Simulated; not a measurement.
# Layer-resolved density of states of Ta₂CF₂ MXene monolayer

The density of states of Ta₂CF₂ MXene monolayer, projected onto the atoms of each layer (PBE-D3(BJ), 18 × 18 k-points in the plane). Symbols along the top name the layers, the dashed line is the Fermi level. The brightest or darkest 1 % of values share one colour.

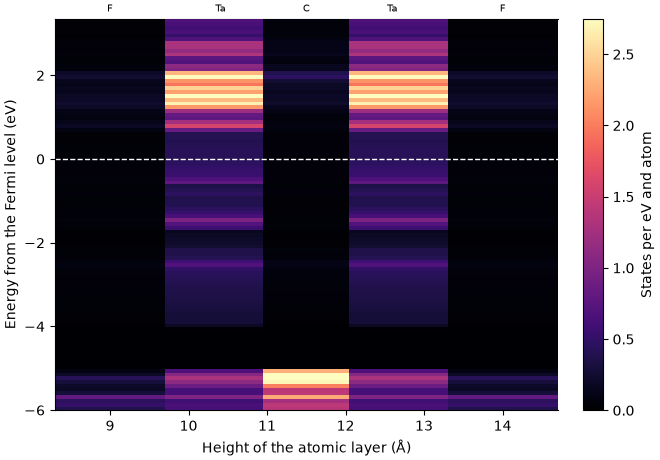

Within 1 eV of the Fermi level the Ta layers at 10.4 and 12.6 Å have the most states, 0.59 per eV and atom, and several layers, among them the C one at 11.5 Å, the fewest, 0.05. Only some of the empty bands were computed, so the map stops below the last of them and may lack states near its top. Spin–orbit coupling is left out. Whether such a sheet can be made isn't tested here.

Measured cost: 22 s on 4 threads of Arm Neoverse V1, shared host (SCF, bands and DOS, PBE-D3(BJ), Ta2CF2, 5 atoms, k-mesh 18×18×1, cutoff 420 eV).
